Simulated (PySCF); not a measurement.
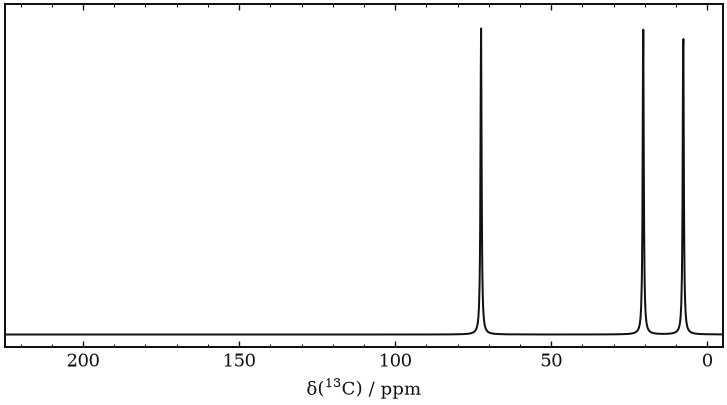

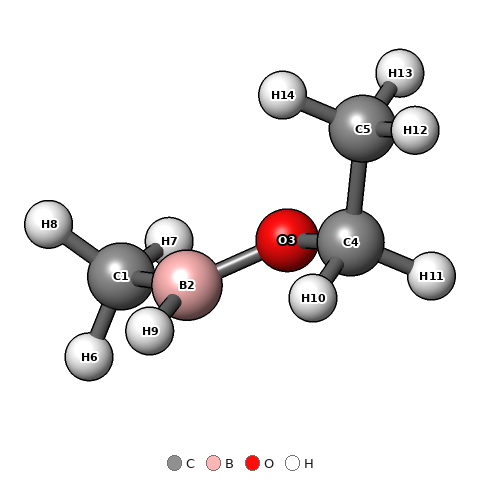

Spectrum and numbered structure of C₃H₉BO, SMILES CBOCC. GIAO shifts, PBE0/pcSseg-1 (IEF-PCM chloroform) in PySCF 2.14.0, at a PBE0-D3(BJ)/def2-SVP geometry (no frequency check), against TMS for ¹³C computed at the same level. fully decoupled, line heights follow the number of nuclei, widths are arbitrary (no quadrupolar broadening); values of one conformer, averaged over nuclei that symmetry or rotation about single bonds exchange, these motions taken as fast; other conformers aren't averaged in.

**Assign the ¹³C signals to the numbered atoms.**

| δ (ppm) | nuclei | atoms |
| --- | --- | --- |
| 72.5 | 1 | C4 |
| 20.5 | 1 | C5 |
| 7.7 | 1 | C1 |

Run time: the PBE0/pcSseg-1 NMR shielding run behind this (14 atoms in its input) took 8.5 s (wall time) on one thread of Arm Neoverse V2, with a peak memory of 0.71 GiB. The host was shared, so the time is rough.
